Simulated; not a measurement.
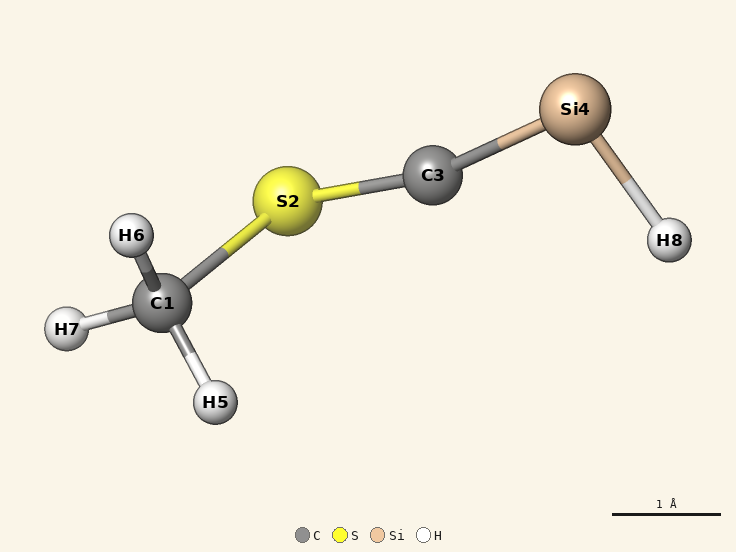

Computed geometry: PBE-D4/def2-SVP optimisation. No frequency run is at hand to confirm it as a minimum.

Which atoms are bonded, and how long are the bonds?

```tsv
bond	length (Å)
C1–S2	1.854
C1–H5	1.105
C1–H6	1.106
C1–H7	1.108
S2–C3	1.625
C3–Si4	1.728
Si4–H8	1.537
```

Cost: the run behind this (8 atoms in its input) needed 20 s (wall time) on 2 threads of Arm Neoverse V1. The host was shared, and the program was a development build.
